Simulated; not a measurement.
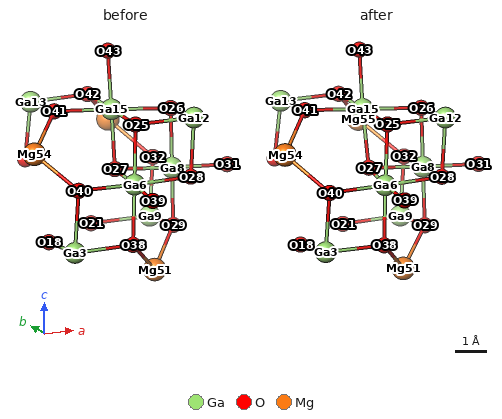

The structure of a defect cell of composition Ga16O32Mg7 before (left) and after (right) a relaxation, at one scale.

A ball-and-stick model of the atoms within 4.2 Å of the atom that moves most (axes of the cell of the calculation), seen slightly off an axis.

All numbers below come from an electronic-structure code, DFT, PBEsol, PAW, plane waves. (plane-wave cutoff 420 eV; k-point mesh 1 × 1 × 1; mesh shifted by (0.25, 0.25, 0.25); collinear spin; atoms relaxed in a fixed cell; force threshold 0.03 eV/Å; at most 80 steps)

### Describe what moved and what it gained.

Over 5 geometry steps the energy falls by 0.739 eV per cell of the calculation. The largest force component goes from 1.1 to 0.029 eV/Å. The largest move is that of an O atom, 0.11 Å roughly along [1 −1 1]. Largest moves by element: O 0.11 Å, Mg 0.08 Å, Ga 0.06 Å. The cell doesn't change. Among the contacts that change: Ga–O 2.043 → 1.944 Å, Ga–O 2.092 → 2.007 Å, Ga–O 2.039 → 1.964 Å, Mg–O 2.021 → 1.965 Å. Bond angles that change, for instance: Ga–O–Ga 94.2° → 98.7°, O–Ga–O 86.1° → 82.5°, O–Ga–O 94.1° → 97.0°.

Limits of the set-up: the periodic images lie only 8.4 Å apart, so the values are limited by the cell's size.

Timing: the PBEsol relaxation behind this (55 atoms in its input) took 4.8 s of wall time on one NVIDIA GB200 GPU, with 8 threads of Arm Neoverse V2. Command: `dft run in.yaml --threads 8 --pin off --max-ram 118750MiB --runs-dir r --events-out ev --progress --plain --backend cuda --devices 0, --max-vram 170GiB`. The host was shared with other jobs. The program was a development build.
